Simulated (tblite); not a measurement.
**Run report: C₆H₇ClSi, geometry relaxation (part 1 of 2)**

The run: geometry relaxation of C₆H₇ClSi. Method and program: GFN2-xTB geometry optimisation, gas phase (tblite 0.8.0).

It belongs to a series of runs on one base structure; here: H on Si replaced by ethynyl.

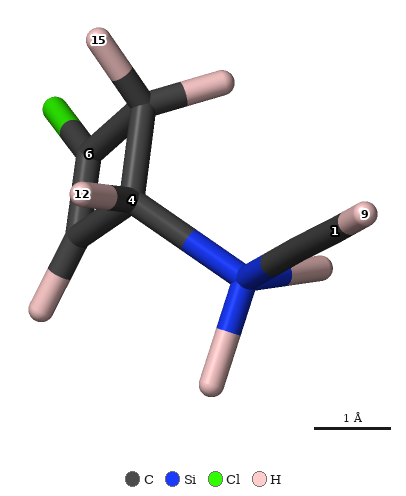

**Figure 1.** The structure as given in the input (stick view, seen at a tilt; atoms are numbered from 1 in the order of the input). Bond lengths as drawn: C–C 1.23 to 1.49 Å, C–Cl 1.76 Å, C–H 1.06 to 1.13 Å, C–Si 1.81 to 1.86 Å and H–Si 1.47 Å.

Input
```
{"job": {"kind": "relax", "xc": "GFN2-xTB", "basis": "xTB"}, "charge": 0, "multiplicity": 1}
C      3.688700     0.029500     0.080500
C      2.536200    -0.271100    -0.219800
Si     0.847400    -0.767700    -0.660900
C     -0.349200    -0.119800     0.611400
C     -1.681200    -0.722000     0.395100
C     -2.264100     0.416900     0.151500
Cl    -3.892100     0.952000    -0.254100
C     -0.998500     1.172800     0.359000
H      4.673300     0.300000     0.352800
H      0.500700    -0.332600    -2.019100
H      0.730300    -2.233700    -0.636700
H      0.028800    -0.244400     1.663500
H     -2.060000    -1.756200     0.415000
H     -0.671600     1.737000    -0.542900
H     -1.093200     1.847200     1.260400
```

The first line tells a small driver script what to run in tblite; the rest is the geometry in Å.

Run on 1 CPU thread, shared host.

Run as:
```bash
OMP_NUM_THREADS=1 python <driver script> task.json out
```

The program's output
```
step      E/eV     max force
  0    -613.70367    3.838
  1    -613.72164    8.302
  2    -613.90188    3.547
  3    -613.98024    2.495
  4    -614.02448    0.409
  5    -614.03351    0.313
  6    -614.04665    0.213
  7    -614.05243    0.221
  8    -614.05546    0.166
  9    -614.05746    0.104
 10    -614.05886    0.101
 11    -614.06053    0.119
 12    -614.06245    0.156
 13    -614.06424    0.123
 14    -614.06549    0.085
 15    -614.06633    0.068
 16    -614.06698    0.078
 17    -614.06752    0.072
 18    -614.06802    0.059
 19    -614.06865    0.070
 20    -614.06943    0.074
 21    -614.07022    0.086
 22    -614.07081    0.060
 23    -614.07120    0.054
 24    -614.07151    0.052
 25    -614.07184    0.049
 26    -614.07220    0.053
 27    -614.07256    0.070
 28    -614.07286    0.056
 29    -614.07306    0.034
 30    -614.07319    0.027
 31    -614.07331    0.040
 32    -614.07346    0.049
 33    -614.07363    0.038
 34    -614.07381    0.038
 35    -614.07401    0.036
 36    -614.07428    0.062
 37    -614.07465    0.080
 38    -614.07500    0.063
 39    -614.07524    0.031
 40    -614.07539    0.029
 41    -614.07556    0.043
 42    -614.07583    0.061
 43    -614.07616    0.053
 44    -614.07644    0.053
 45    -614.07667    0.052
 46    -614.07690    0.045
 47    -614.07717    0.051
 48    -614.07744    0.038
 49    -614.07769    0.048
 50    -614.07793    0.047
 51    -614.07821    0.056
 52    -614.07851    0.053
 53    -614.07876    0.031
 54    -614.07898    0.040
 55    -614.07920    0.042
 56    -614.07943    0.039
 57    -614.07962    0.041
 58    -614.07978    0.036
 59    -614.07994    0.030
 60    -614.08010    0.029
 61    -614.08022    0.022
 62    -614.08029    0.017
 63    -614.08034    0.020
 64    -614.08042    0.024
 65    -614.08054    0.035
 66    -614.08067    0.032
 67    -614.08077    0.022
 68    -614.08082    0.025
 69    -614.08087    0.024
 70    -614.08095    0.024
 71    -614.08106    0.025
 72    -614.08118    0.029
 73    -614.08129    0.024
 74    -614.08139    0.025
 75    -614.08149    0.022
 76    -614.08163    0.032
 77    -614.08180    0.036
 78    -614.08197    0.033
 79    -614.08211    0.032
 80    -614.08224    0.028
 81    -614.08239    0.034
 82    -614.08260    0.047
 83    -614.08288    0.052
 84    -614.08315    0.043
 85    -614.08332    0.026
 86    -614.08344    0.032
 87    -614.08358    0.037
 88    -614.08381    0.039
 89    -614.08416    0.051
 90    -614.08465    0.063
 91    -614.08514    0.053
 92    -614.08555    0.069
 93    -614.08534    0.110
 94    -614.08621    0.076
 95    -614.08649    0.044
 96    -614.08686    0.024
 97    -614.08697    0.057
 98    -614.08718    0.094
 99    -614.08738    0.083
100    -614.08750    0.026
101    -614.08755    0.013
102    -614.08756    0.013
103    -614.08758    0.013
104    -614.08761    0.015
105    -614.08763    0.013
106    -614.08765    0.007
```

Trajectory as extended XYZ (Å, eV, eV/Å), 15 of the 107 frames kept, from step=0 to step=106
```
15
Properties=species:S:1:pos:R:3:forces:R:3 step=0 energy=-613.70367
C     3.6887    0.0295    0.0805   -2.2150  -0.5510  -0.5490
C     2.5362   -0.2711   -0.2198    3.1900   0.8790   0.8260
Si    0.8474   -0.7677   -0.6609   -0.1450  -0.7680  -0.8830
C    -0.3492   -0.1198    0.6114    1.1660  -1.5680   1.6040
C    -1.6812   -0.7220    0.3951   -0.9270  -3.1590   0.3260
C    -2.2641    0.4169    0.1515   -1.3560   1.4550  -0.5020
Cl   -3.8921    0.9520   -0.2541    0.8780  -0.3060   0.1700
C    -0.9985    1.1728    0.3590   -0.9970   3.7060  -0.0010
H     4.6733    0.3000    0.3528   -0.1730  -0.0500  -0.0670
H     0.5007   -0.3326   -2.0191    0.0040   0.1420   0.0580
H     0.7303   -2.2337   -0.6367    0.1030  -0.0230   0.0460
H     0.0288   -0.2444    1.6635   -0.2440   0.0740  -0.8160
H    -2.0600   -1.7562    0.4150    0.3680   0.6240   0.0390
H    -0.6716    1.7370   -0.5429   -0.0520  -0.1070   0.7380
H    -1.0932    1.8472    1.2604    0.4000  -0.3480  -0.9900
15
Properties=species:S:1:pos:R:3:forces:R:3 step=8 energy=-614.05546
C     3.6912    0.0337    0.0841   -0.0350  -0.0050  -0.0100
C     2.5665   -0.2657   -0.2197    0.0050  -0.0260  -0.0140
Si    0.8588   -0.8027   -0.6875   -0.0410  -0.0250   0.0050
C    -0.3657   -0.1532    0.6222    0.0640  -0.0080  -0.0110
C    -1.7308   -0.7560    0.4202    0.0570  -0.0310  -0.0150
C    -2.2845    0.4224    0.1538   -0.0250   0.0450   0.0740
Cl   -3.8570    0.9392   -0.2574   -0.1450   0.0450  -0.0680
C    -1.0372    1.2238    0.3633    0.0740  -0.0060   0.0040
H     4.6732    0.3021    0.3515   -0.0060   0.0180   0.0000
H     0.5015   -0.3060   -2.0227    0.0400   0.0280   0.0740
H     0.7554   -2.2676   -0.6368    0.1110   0.0010  -0.0260
H     0.0195   -0.2500    1.6385   -0.0030  -0.0480  -0.0210
H    -2.0657   -1.7756    0.4240   -0.0690   0.0360   0.0530
H    -0.6685    1.7717   -0.5015   -0.0370   0.0010  -0.0320
H    -1.0611    1.8919    1.2235    0.0100  -0.0250  -0.0120
15
Properties=species:S:1:pos:R:3:forces:R:3 step=15 energy=-614.06633
C     3.6866    0.0352    0.0823    0.0120   0.0050   0.0020
C     2.5679   -0.2790   -0.2254   -0.0020   0.0140   0.0300
Si    0.8620   -0.8171   -0.6854   -0.0520   0.0160  -0.0060
C    -0.3708   -0.1612    0.6154   -0.0040  -0.0160  -0.0100
C    -1.7438   -0.7481    0.4222    0.0000  -0.0270   0.0620
C    -2.2967    0.4346    0.1721    0.0340  -0.0050  -0.0460
Cl   -3.8682    0.9440   -0.2727   -0.0240   0.0430   0.0150
C    -1.0356    1.2236    0.3607    0.0460  -0.0230   0.0070
H     4.6648    0.3121    0.3498    0.0420   0.0270   0.0080
H     0.5162   -0.2811   -2.0035   -0.0040  -0.0030  -0.0230
H     0.8171   -2.2843   -0.6517    0.0130   0.0110  -0.0180
H     0.0200   -0.2741    1.6292   -0.0370   0.0240  -0.0250
H    -2.0988   -1.7593    0.4537   -0.0440  -0.0220   0.0080
H    -0.6849    1.7717   -0.5121    0.0040  -0.0330  -0.0120
H    -1.0402    1.8910    1.2208    0.0150  -0.0090   0.0060
15
Properties=species:S:1:pos:R:3:forces:R:3 step=23 energy=-614.07120
C     3.6898    0.0438    0.0851   -0.0100   0.0240   0.0110
C     2.5658   -0.2698   -0.2047   -0.0100   0.0250  -0.0130
Si    0.8663   -0.8151   -0.6893   -0.0450  -0.0060   0.0300
C    -0.3807   -0.1828    0.6120   -0.0110   0.0070  -0.0080
C    -1.7654   -0.7532    0.4370    0.0110  -0.0030  -0.0160
C    -2.3000    0.4353    0.1716    0.0150   0.0100  -0.0040
Cl   -3.8665    0.9758   -0.2619    0.0110   0.0060   0.0210
C    -1.0278    1.2076    0.3490    0.0160   0.0010   0.0070
H     4.6675    0.3303    0.3476    0.0170   0.0050   0.0070
H     0.5211   -0.2723   -2.0073    0.0120  -0.0070   0.0190
H     0.8556   -2.2818   -0.6771   -0.0160  -0.0200  -0.0130
H     0.0087   -0.2776    1.6281   -0.0100  -0.0380  -0.0350
H    -2.1459   -1.7557    0.4832    0.0130   0.0020   0.0100
H    -0.6757    1.7492   -0.5271    0.0100  -0.0270  -0.0060
H    -1.0173    1.8743    1.2095   -0.0030   0.0200  -0.0100
15
Properties=species:S:1:pos:R:3:forces:R:3 step=30 energy=-614.07319
C     3.6839    0.0608    0.0917   -0.0050   0.0020  -0.0040
C     2.5598   -0.2518   -0.1995   -0.0030  -0.0120  -0.0020
Si    0.8677   -0.8205   -0.6858   -0.0170   0.0020  -0.0010
C    -0.3855   -0.1946    0.6091   -0.0060  -0.0020   0.0100
C    -1.7740   -0.7546    0.4362    0.0050   0.0110  -0.0010
C    -2.2991    0.4386    0.1717   -0.0020   0.0050   0.0130
Cl   -3.8637    0.9972   -0.2456    0.0140  -0.0040   0.0110
C    -1.0200    1.2008    0.3439   -0.0020  -0.0120  -0.0060
H     4.6657    0.3401    0.3479   -0.0050   0.0230   0.0130
H     0.5279   -0.2724   -2.0010   -0.0020   0.0050  -0.0210
H     0.8612   -2.2870   -0.6934   -0.0020  -0.0170   0.0110
H     0.0010   -0.2995    1.6238    0.0010  -0.0050   0.0160
H    -2.1608   -1.7540    0.4983    0.0030   0.0110  -0.0220
H    -0.6623    1.7276   -0.5388    0.0010   0.0020   0.0010
H    -1.0062    1.8773    1.1971    0.0180  -0.0080  -0.0160
15
Properties=species:S:1:pos:R:3:forces:R:3 step=38 energy=-614.07500
C     3.6661    0.0824    0.0952   -0.0120   0.0040   0.0140
C     2.5497   -0.2541   -0.1996    0.0100  -0.0010   0.0000
Si    0.8614   -0.8333   -0.6898    0.0620  -0.0030  -0.0080
C    -0.3854   -0.2095    0.6094   -0.0130  -0.0090  -0.0200
C    -1.7793   -0.7545    0.4345   -0.0070   0.0270  -0.0050
C    -2.2926    0.4467    0.1842   -0.0190  -0.0030  -0.0210
Cl   -3.8566    1.0193   -0.2175    0.0160   0.0090   0.0060
C    -1.0019    1.1927    0.3404   -0.0370  -0.0120   0.0030
H     4.6392    0.3824    0.3629   -0.0180   0.0080  -0.0050
H     0.5325   -0.2758   -2.0054   -0.0170  -0.0200   0.0020
H     0.8616   -2.2993   -0.6946   -0.0090  -0.0210  -0.0040
H    -0.0076   -0.3222    1.6264    0.0280   0.0110   0.0010
H    -2.1770   -1.7502    0.4832    0.0050   0.0090   0.0010
H    -0.6469    1.7009   -0.5549   -0.0020   0.0010   0.0160
H    -0.9676    1.8823    1.1811    0.0140   0.0000   0.0190
15
Properties=species:S:1:pos:R:3:forces:R:3 step=45 energy=-614.07667
C     3.6477    0.1086    0.1096   -0.0110   0.0030  -0.0100
C     2.5457   -0.2601   -0.2007   -0.0060   0.0010   0.0030
Si    0.8636   -0.8549   -0.6952    0.0160   0.0020  -0.0040
C    -0.3848   -0.2228    0.6001   -0.0020  -0.0060  -0.0100
C    -1.7851   -0.7513    0.4279   -0.0080   0.0020   0.0130
C    -2.2903    0.4563    0.1915    0.0160   0.0040   0.0140
Cl   -3.8508    1.0514   -0.1908    0.0290  -0.0040   0.0050
C    -0.9892    1.1854    0.3404    0.0110   0.0120  -0.0160
H     4.6116    0.4356    0.3792   -0.0190  -0.0020   0.0040
H     0.5252   -0.2988   -2.0090    0.0020  -0.0260  -0.0080
H     0.8576   -2.3220   -0.6976    0.0080   0.0060   0.0010
H    -0.0006   -0.3353    1.6152   -0.0130  -0.0200   0.0030
H    -2.1911   -1.7434    0.4679   -0.0070  -0.0150   0.0060
H    -0.6363    1.6820   -0.5606    0.0080   0.0470  -0.0200
H    -0.9276    1.8772    1.1777   -0.0260  -0.0050   0.0180
15
Properties=species:S:1:pos:R:3:forces:R:3 step=53 energy=-614.07876
C     3.6137    0.1506    0.1220    0.0040   0.0020   0.0040
C     2.5322   -0.2640   -0.2014   -0.0110   0.0130  -0.0170
Si    0.8657   -0.8875   -0.7079   -0.0270  -0.0060  -0.0090
C    -0.3807   -0.2431    0.5820   -0.0060  -0.0010   0.0150
C    -1.7911   -0.7463    0.4215   -0.0200  -0.0090  -0.0210
C    -2.2767    0.4714    0.1994    0.0000   0.0130   0.0050
Cl   -3.8287    1.1018   -0.1491   -0.0270   0.0040  -0.0140
C    -0.9634    1.1780    0.3357    0.0170   0.0170   0.0090
H     4.5598    0.5119    0.4085    0.0040  -0.0030   0.0010
H     0.5192   -0.3555   -2.0282    0.0090  -0.0030  -0.0250
H     0.8670   -2.3541   -0.7004    0.0160  -0.0020   0.0170
H    -0.0008   -0.3702    1.5972    0.0140   0.0060   0.0050
H    -2.2168   -1.7299    0.4609    0.0010  -0.0250   0.0090
H    -0.6177    1.6839   -0.5637    0.0290  -0.0060  -0.0080
H    -0.8862    1.8610    1.1788   -0.0030   0.0010   0.0280
```

Run time: the GFN2-xTB geometry optimisation behind this (15 atoms in its input) needed 2 s of wall time on one thread of Intel Xeon at 2.5 GHz, with a peak memory of 0.18 GiB. The machine was shared, so the time is rough.
